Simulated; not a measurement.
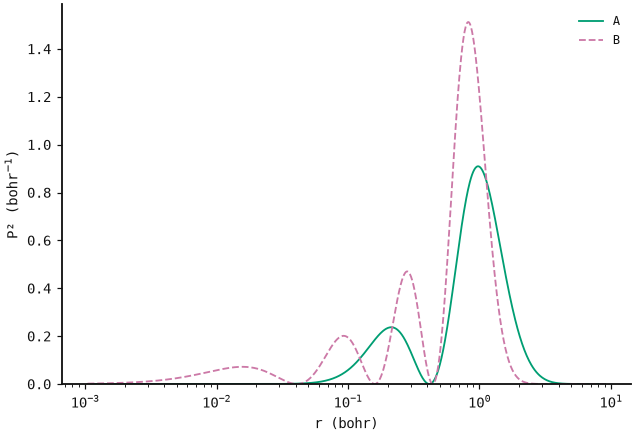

System: the cadmium ion Cd⁺, configuration [Kr] 4d10 5s1 (high spin). The calculation used the in-house radial solver at this level: non-relativistic Kohn-Sham, PBE, spin-polarised, spherical densities, point nucleus.

The plot shows the radial probability densities P² of 4d up and 4s up.

Question: Which curve belongs to which orbital?

Answer: A is 4d up; B is 4s up. 4s up: outer maximum at 0.822 bohr, ⟨r⟩ = 0.910 bohr, 3 nodes, eigenvalue −106.6 eV; 4d up: outer maximum at 0.976 bohr, ⟨r⟩ = 1.27 bohr, 1 node, eigenvalue −21.2 eV.

The run behind this took 0.2 s on one thread (processor not recorded).
